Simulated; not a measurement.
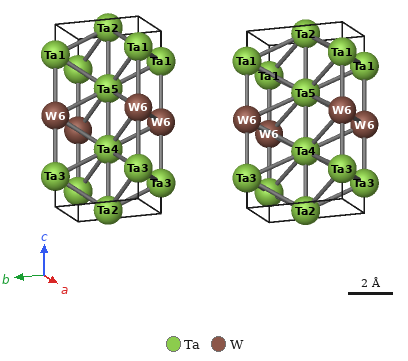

Two geometries of crystalline Ta5W (a generated structure, set up in Pmmm) (coarse preliminary run), drawn at one scale. One is the start of a relaxation, the other its converged end. Style: ball-and-stick. Shown: the cell of the calculation, from a free direction.

Theory: DFT PBE, scalar-relativistic, plane waves, PAW. Settings: plane-wave cutoff 420 eV; k-point mesh 6 × 4 × 2; occupations gaussian; smearing width 0.1 eV; no spin polarisation; cell and atoms relaxed; force threshold 0.04 eV/Å; at most 70 steps.

Which one is relaxed?

The right one is the relaxed one. The largest moves relative to the cell, 0.022 Å, are those of Ta1 and Ta3. Ta3 goes along +c. W stays in place. The drawn cell changes as follows: a 2.878 → 2.798 Å (−2.8 %), b 4.070 → 4.679 Å (+15.0 %), c 8.634 → 8.368 Å (−3.1 %); the volume changes by +8.3 %. Some distances before and after: Ta1–Ta2 2.878 → 3.072 Å, Ta4–W6 2.878 → 3.057 Å, Ta1–Ta5 2.878 → 3.057 Å, Ta1–W6 2.878 → 2.767 Å. The space group stays Pmmm (No. 47). After 9 accepted moves (10 points after the start) the energy has fallen by 1.331 eV per cell of the calculation. The largest force component goes from 0.55 to 0.0033 eV/Å. The pressure goes from 20.54 to 0.10 GPa. The SCF was repeated once at an unchanged geometry on a basis and grid sized afresh for the cell, which shifted the energy by 10.7 meV per cell of the calculation at most.

Limits of the set-up: the k-point mesh may be coarse for a cell with partly filled bands.

The PBE cell relaxation behind this (6 atoms in its input) took 2.4 min (wall time) on one thread of Intel Xeon at 2.5 GHz (Skylake/Cascade Lake), with a peak memory of 0.46 GiB. The command was `dft run input.yaml --threads 1 --pin off --max-ram 2560MiB --backend cpu --events-out ev --progress --plain --runs-dir out`. The host was shared, and the program was a development build.
